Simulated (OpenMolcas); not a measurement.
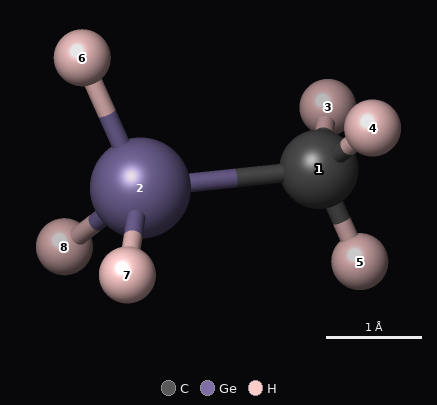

Figure 1. The structure as given in the input (ball-and-stick view, seen at a tilt; atoms are numbered from 1 in the order of the input). Sticks mark near contacts. Bond lengths as drawn: C–Ge 1.95 Å, C–H 1.09 Å and Ge–H 1.54 Å.

**Single-point calculation of CH₆Ge (part 1 of 2)**

System: CH₆Ge, SMILES [CH3][GeH3].
Method: RI-MP2/def2-TZVPP, RHF (OpenMolcas 26.06).

The geometry comes from this level: PBE0-D4/def2-TZVP.

**Input**
```
&GATEWAY
BasLib = $CurrDir
Coord = input.xyz
Basis = def2-TZVPP
Group = NoSym
RICD
&SEWARD
&SCF
PrOrbitals = 1 1
&MBPT2
Frozen = 0
```

**File input.xyz**
```
8

C     -0.310900     0.190300    -0.971400
Ge     0.296900    -0.181900     0.846700
H     -1.380100     0.404200    -0.976500
H      0.218800     1.052200    -1.378400
H     -0.124600    -0.669400    -1.616000
H      0.030700     1.028200     1.760100
H      1.807100    -0.479600     0.857700
H     -0.445700    -1.401200     1.422100
```

Run on 1 thread of Arm Neoverse V1, 24 GiB of memory available, shared host.

Run as:
```bash
export MOLCAS_MEM=1860
pymolcas job.input > job.log
```

**Output**
```
--- Start Module: gateway ---

                                              &GATEWAY

                       available to each process: 1.9 GB of memory, 1 thread

 Basis Set     1 Label: C.DEF2-TZVPP
 Basis set is read from library:.
 basistype.tbl is not found

 Basis Set     2 Label: GE.DEF2-TZVPP
 Basis set is read from library:.
 basistype.tbl is not found

 Basis Set     3 Label: H.DEF2-TZVPP
 Basis set is read from library:.
 basistype.tbl is not found

++    Symmetry information:
      ---------------------

                    Character Table for C1

                             E
                    a        1  x, y, xy, Rz, z, xz, Ry, yz, Rx, I
--

++    Basis set information:
      ----------------------

      Basis set label: C.DEF2-TZVPP.........

      Electronic valence basis set:
      ------------------
      Associated Effective Charge   6.000000 au
      Associated Actual Charge      6.000000 au
      Nuclear Model: Point charge

      Shell  nPrim  nBasis  Cartesian Spherical Contaminant
         s      11       5        X
         p       6       3        X
         d       2       2                 X
         f       1       1                 X

      Basis set label: GE.DEF2-TZVPP.........

      Electronic valence basis set:
      ------------------
      Associated Effective Charge  32.000000 au
      Associated Actual Charge     32.000000 au
      Nuclear Model: Point charge

      Shell  nPrim  nBasis  Cartesian Spherical Contaminant
         s      17       6        X
         p      12       5        X
         d       8       4                 X
         f       1       1                 X

      Basis set label: H.DEF2-TZVPP.........

      Electronic valence basis set:
      ------------------
      Associated Effective Charge   1.000000 au
      Associated Actual Charge      1.000000 au
      Nuclear Model: Point charge

      Shell  nPrim  nBasis  Cartesian Spherical Contaminant
         s       5       3        X
         p       2       2        X
         d       1       1                 X
--

++    Molecular structure info:
      -------------------------

                    ************************************************
                    **** Cartesian Coordinates / bohr, angstrom ****
                    ************************************************

     Center  Label                x              y              z                     x              y              z
        1      C1              -0.587516       0.359615      -1.835680             -0.310900       0.190300      -0.971400
        2      GE2              0.561060      -0.343741       1.600031              0.296900      -0.181900       0.846700
        3      H3              -2.608011       0.763827      -1.845318             -1.380100       0.404200      -0.976500
        4      H4               0.413472       1.988370      -2.604798              0.218800       1.052200      -1.378400
        5      H5              -0.235460      -1.264983      -3.053797             -0.124600      -0.669400      -1.616000
        6      H6               0.058015       1.943016       3.326107              0.030700       1.028200       1.760100
        7      H7               3.414924      -0.906313       1.620818              1.807100      -0.479600       0.857700
        8      H8              -0.842251      -2.647884       2.687380             -0.445700      -1.401200       1.422100

                    ***************************************
                    *    InterNuclear Distances / bohr    *
                    ***************************************

               1 C1            2 GE2           3 H3            4 H4            5 H5            6 H6
    1 C1       0.000000
    2 GE2      3.690264        0.000000
    3 H3       2.060554        4.810420        0.000000
    4 H4       2.060670        4.810521        3.347488        0.000000
    5 H5       2.060842        4.810535        3.347461        3.347688        0.000000
    6 H6       5.437639        2.908892        5.936481        5.941721        7.147067        0.000000
    7 H7       5.437782        2.908859        7.146972        5.936644        5.941883        4.721814
    8 H8       5.437647        2.908725        5.941635        7.146946        5.936474        4.721739

               7 H7            8 H8
    7 H7       0.000000
    8 H8       4.721670        0.000000

                    *******************************************
                    *    InterNuclear Distances / angstrom    *
                    *******************************************

               1 C1            2 GE2           3 H3            4 H4            5 H5            6 H6
    1 C1       0.000000
    2 GE2      1.952803        0.000000
    3 H3       1.090398        2.545565        0.000000
    4 H4       1.090460        2.545618        1.771414        0.000000
    5 H5       1.090551        2.545626        1.771400        1.771520        0.000000
    6 H6       2.877474        1.539319        3.141451        3.144223        3.782065        0.000000
    7 H7       2.877550        1.539302        3.782015        3.141536        3.144309        2.498676
    8 H8       2.877479        1.539231        3.144178        3.782001        3.141447        2.498637

               7 H7            8 H8
    7 H7       0.000000
    8 H8       2.498600        0.000000

                    **************************************
                    *    Valence Bond Angles / degree    *
                    **************************************
                          Atom centers                 Phi
                      3 H3       1 C1       4 H4       108.63
                      3 H3       1 C1       5 H5       108.63
                      4 H4       1 C1       5 H5       108.63
                      6 H6       2 GE2      7 H7       108.51
                      6 H6       2 GE2      8 H8       108.51
                      7 H7       2 GE2      8 H8       108.51
--

            Nuclear Potential Energy            119.99490693 au

--- Stop Module: gateway /rc=_RC_ALL_IS_WELL_ ---
--- Module gateway spent 1 second ---

--- Start Module: seward ---

                                              &SEWARD

                       available to each process: 1.9 GB of memory, 1 thread

               SEWARD will generate:
                  Multipole Moment integrals up to order  2
                  Kinetic Energy integrals
                  Nuclear Attraction integrals (point charge)
                  One-Electron Hamiltonian integrals
                  Velocity integrals
                  Orbital angular momentum around (  0.3765  -0.2307   1.0480 )
                  Velocity quadrupole around (  0.3765  -0.2307   1.0480 )
                  RI decomposed two-electron repulsion integrals stored Cholesky style
                   - acCD auxiliary basis
                   - CD Threshold:   1.00E-04

                   Integrals are discarded if absolute value <: 1.00E-14
                   Integral cutoff threshold is set to       <: 1.00E-16

            Nuclear Potential Energy            119.99490693 au

      Basis set specifications :
      Symmetry species         a
      Basis functions          163

--- Stop Module: seward /rc=_RC_ALL_IS_WELL_ ---
--- Module seward spent 3 seconds ---

--- Start Module: scf ---

                                                &SCF

                       available to each process: 1.9 GB of memory, 1 thread

++    Input section:
      --------------

      Header of the integral files:

      Cartesian coordinates in angstrom:
      -----------------------------------------------------
      No.  Label        X            Y            Z
      -----------------------------------------------------
       1   C1        -0.31090000   0.19030000  -0.97140000
       2   GE2        0.29690000  -0.18190000   0.84670000
       3   H3        -1.38010000   0.40420000  -0.97650000
       4   H4         0.21880000   1.05220000  -1.37840000
       5   H5        -0.12460000  -0.66940000  -1.61600000
       6   H6         0.03070000   1.02820000   1.76010000
       7   H7         1.80710000  -0.47960000   0.85770000
       8   H8        -0.44570000  -1.40120000   1.42210000
      -----------------------------------------------------
      Nuclear repulsion energy =  119.99490693
--

++    Orbital specifications:
      -----------------------

      Symmetry species               1
                                     a
      Frozen orbitals                0
      Occupied orbitals             22
      Secondary orbitals           141
      Deleted orbitals               0
      Total number of orbitals     163
      Number of basis functions    163
--

      Molecular charge                           0.000

++    Optimization specifications:
      ----------------------------

      SCF Algorithm: LK-RI/DF
      LK screening threshold:                     4.50E-02
      Local-Exchange (LK) algorithm.
       - the density matrix is decomposed
      The actual AO density is used
      Number of density matrices in core                 5
      Maximum number of NDDO SCF iterations            400
      Maximum number of HF SCF iterations              400
      Threshold for SCF energy change             1.00E-09
      Threshold for density matrix                1.00E-04
      Threshold for Fock matrix                   1.50E-04
      Threshold for linear dependence             1.00E-09
      Threshold at which DIIS is turned on        1.50E-01
      Maximum depth in the DIIS procedure                5
      Maximum depth in the BFGS Hessian update          30
      Threshold at which QNR/C2DIIS is turned on  7.50E-02
      Threshold for Norm(delta) (QNR/C2DIIS)      1.00E-03
      All orbitals punched on: SCFORB
--

      Input vectors read from INPORB
      Orbital file label: *Guess orbitals

++ Convergence information
                                   SCF        iterations: Energy and convergence statistics

Iter     Tot. SCF        One-elec.       Two-elec.     Energy      Max Dij or  Max Fij      DNorm      TNorm      AccCon     Time
         Energy          Energy          Energy        Change      Delta Norm                                                in Sec.

 The total and one-electron energies are shifted by a value of      2000. a.u.

   1  -116.491157290 -1183.309739760   946.823675539   0.00E+00    2.05E-01*   1.19E+00*    8.65E+00   3.53E+02   None         1.
   2  -116.726064575 -1190.553874609   953.832903103  -2.35E-01*   4.66E-02*   2.26E-02*    8.73E+00   3.55E+02   EDIIS        1.
   3  -116.736062993 -1188.771154832   952.040184907  -1.00E-02*   2.03E-02*   8.95E-03*    8.71E+00   3.54E+02   c2DIIS       1.
   4  -116.737483505 -1189.588989811   952.856599374  -1.42E-03*   1.03E-02*   2.94E-03*    8.72E+00   3.55E+02   QNRc2DIIS    1.
   5  -116.737667253 -1189.263030803   952.530456620  -1.84E-04*   3.66E-03*   1.48E-03*    8.72E+00   3.55E+02   QNRc2DIIS    1.
   6  -116.737710503 -1189.395577291   952.662959857  -4.33E-05*   1.27E-03*   2.45E-04*    8.72E+00   3.55E+02   QNRc2DIIS    1.
   7  -116.737712548 -1189.384731664   952.652112185  -2.04E-06*   3.64E-04    1.71E-04*    8.72E+00   3.55E+02   QNRc2DIIS    1.
   8  -116.737712784 -1189.399179520   952.666559805  -2.36E-07*   1.11E-04    6.93E-05     8.72E+00   3.55E+02   QNRc2DIIS    1.
   9  -116.737712818 -1189.394301857   952.661682108  -3.45E-08*   1.26E-05    2.96E-06     8.72E+00   3.55E+02   QNRc2DIIS    1.
  10  -116.737712818 -1189.394301604   952.661681854  -3.06E-10    3.87E-06    9.20E-07     8.72E+00   3.55E+02   QNRc2DIIS    1.

       Convergence after  10 Iterations
--
```

Cost: the OpenMolcas run behind this (8 atoms in its input) took 14 s on one thread of Arm Neoverse V1. The machine was shared with other jobs, which can slow a run.
